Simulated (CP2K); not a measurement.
# CH3BOS2 (SMILES O=CBSS) at GFN2-xTB

What is the energy change on altering one bond length of CH3BOS2 at GFN2-xTB? 

The calculation is run with CP2K 2026.2.

1 further run of the same task is left out (it didn't finish).

## (1) The molecule

The species is CH3BOS2 (8 atoms), meant as a singlet with charge 0. SMILES: `O=CBSS`. The shape comes from a force field and isn't a relaxed structure. This is one conformer, not always the lowest.

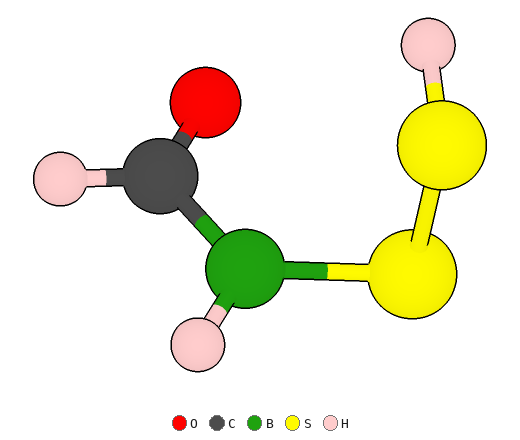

The structure, seen from a chosen angle (oxygen red, carbon dark grey, boron green, sulfur yellow, hydrogen pink).

## (2) A single-point energy at GFN2-xTB

Input file molecule.inp:

```
&GLOBAL
    PROJECT molecule
    RUN_TYPE ENERGY
    PRINT_LEVEL MEDIUM
&END
&FORCE_EVAL
    METHOD QUICKSTEP
    &DFT
        &QS
            METHOD XTB
            EPS_DEFAULT 1.0E-10
            &XTB
                GFN_TYPE TBLITE
                &TBLITE
                    METHOD GFN2
                &END
                CHECK_ATOMIC_CHARGES F
            &END
        &END
        &POISSON
            PERIODIC NONE
            POISSON_SOLVER ANALYTIC
        &END
        &SCF
            SCF_GUESS ATOMIC
            EPS_SCF 1.0E-07
            MAX_SCF 150
            ADDED_MOS 8
            &DIAGONALIZATION
                ALGORITHM STANDARD
            &END
            &MIXING
                METHOD DIRECT_P_MIXING
                ALPHA 0.4
            &END
        &END
        &PRINT
            &MOMENTS
                PERIODIC F
                REFERENCE COM
                MAX_MOMENT 1
            &END
            &MO ON
                ENERGIES T
                OCCUPATION_NUMBERS T
                NDIGITS 6
                &EACH
                    QS_SCF 0
                &END
                ADD_LAST NUMERIC
            &END
            &HIRSHFELD OFF
            &END
        &END
    &END
    &SUBSYS
        &CELL
            ABC 19.2 18.5 19.3
            PERIODIC NONE
        &END
        &COORD
            O     10.445700     8.560950    11.298700
            C     10.764800     9.578650    10.655000
            B     10.786700     9.543550     9.079800
            S     10.388800     8.001250     8.146700
            S      8.291300     8.623650     8.001300
            H     11.064500    10.498750    11.179600
            H     11.206800    10.497150     8.500200
            H      7.993200     8.012850     9.223000
        &END
    &END
&END
```

Launch:

```sh
$ OMP_NUM_THREADS=1 cp2k.psmp molecule.inp > molecule.out
```

Log:

```text
CP2K| version string:                                       CP2K version 2026.2
[...]
 GLOBAL| Method name                                                        CP2K
[...]
 GLOBAL| Run type                                                         ENERGY
[...]
                             - Atoms:                                          8
[...]
                             - Spherical basis functions:                     33
[...]
 Number of electrons:                                                         28
[...]
  *** SCF run converged in    23 steps ***
[...]
  Fermi energy:                                                -0.37319490633269
[...]
 TB_DIPOLE| Moment [Debye]         -0.42505823       1.65881631      -0.36070433
 TB_DIPOLE| Derivative [a.u.]       0.00000000       0.00000000       0.00000000
[...]
 ENERGY| Total FORCE_EVAL ( QS ) energy [hartree]            -15.405526231746046
[...]
```

It took 0.51 s on 1 thread of Arm Neoverse N1, shared host; peak memory 0.14 GiB.

## (3) The distorted shape

Input file run.inp:

```
&GLOBAL
   PROJECT run
   RUN_TYPE ENERGY
   PRINT_LEVEL MEDIUM
&END GLOBAL

&FORCE_EVAL
   METHOD Quickstep
   &DFT
      &QS
         METHOD XTB
         EPS_DEFAULT 1.0E-10
         &XTB
            GFN_TYPE TBLITE
            &TBLITE
               METHOD GFN2
            &END TBLITE
            CHECK_ATOMIC_CHARGES F
         &END XTB
      &END QS
      &POISSON
         PERIODIC NONE
         POISSON_SOLVER ANALYTIC
      &END POISSON
      &SCF
         SCF_GUESS ATOMIC
         EPS_SCF 1.0E-07
         MAX_SCF 150
         ADDED_MOS 8
         &DIAGONALIZATION
            ALGORITHM STANDARD
         &END DIAGONALIZATION
         &MIXING
            METHOD DIRECT_P_MIXING
            ALPHA 0.4
         &END MIXING
      &END SCF
      &PRINT
         &MOMENTS
            PERIODIC F
            REFERENCE COM
            MAX_MOMENT 1
         &END MOMENTS
         &MO ON
            ENERGIES T
            OCCUPATION_NUMBERS T
            NDIGITS 6
            &EACH
               QS_SCF 0
            &END EACH
            ADD_LAST NUMERIC
         &END MO
         &HIRSHFELD OFF
         &END HIRSHFELD
      &END PRINT
   &END DFT
   &SUBSYS
      &CELL
         ABC 19 18.5 19.3
         PERIODIC NONE
      &END CELL
      &COORD
         O     10.240801     8.586277    11.291428
         C     10.559901     9.603977    10.647728
         B     10.581801     9.568877     9.072528
         S     10.183901     8.026577     8.139429
         S      8.296199     8.586723     8.008572
         H     10.859601    10.524077    11.172328
         H     11.001901    10.522477     8.492928
         H      7.998099     7.975923     9.230272
      &END COORD
   &END SUBSYS
&END FORCE_EVAL
```

Launch:

```sh
$ OMP_NUM_THREADS=1 cp2k.psmp run.inp > run.out
```

Log:

```text
CP2K| version string:                                       CP2K version 2026.2
[...]
 GLOBAL| Method name                                                        CP2K
[...]
 GLOBAL| Run type                                                         ENERGY
[...]
                             - Atoms:                                          8
[...]
                             - Spherical basis functions:                     33
[...]
 Number of electrons:                                                         28
[...]
  *** SCF run converged in    21 steps ***
[...]
  Fermi energy:                                                -0.37141015404057
[...]
 TB_DIPOLE| Moment [Debye]         -0.51601107       1.61084624      -0.56464765
 TB_DIPOLE| Derivative [a.u.]       0.00000000       0.00000000       0.00000000
[...]
 ENERGY| Total FORCE_EVAL ( QS ) energy [hartree]            -15.407305138799074
[...]
```

Run time: 0.51 s. Hardware: 1 thread of Arm Neoverse N1, shared host; peak memory 0.14 GiB.

## (4) Results

At GFN2-xTB:

| quantity | value |
| --- | --- |
| first shape: total energy | -15.40553 Eh |
| first shape: dipole moment (from atomic charges alone) | 1.75 D |
| first shape: HOMO energy | -10.46 eV |
| first shape: LUMO energy | -9.85 eV |
| first shape: HOMO–LUMO gap | 0.61 eV |
| distorted shape: total energy | -15.40731 Eh |
| distorted shape: dipole moment (from atomic charges alone) | 1.78 D |
| distorted shape: HOMO energy | -10.51 eV |
| distorted shape: LUMO energy | -9.70 eV |
| distorted shape: HOMO–LUMO gap | 0.81 eV |
| energy change with the S4–S5 bond shortened from 2.193 to 1.973 Å | -0.048 eV |

What this shows: With the S4–S5 bond shortened from 2.193 to 1.973 Å the energy falls by 0.05 eV (1.1 kcal/mol). The first shape isn't relaxed at this level, so the change isn't measured from a minimum. The dipole (first shape) comes from point charges on the atoms alone, without atomic dipoles, so it is partial. The dipole (distorted shape) comes from point charges on the atoms alone, without atomic dipoles, so it is partial.
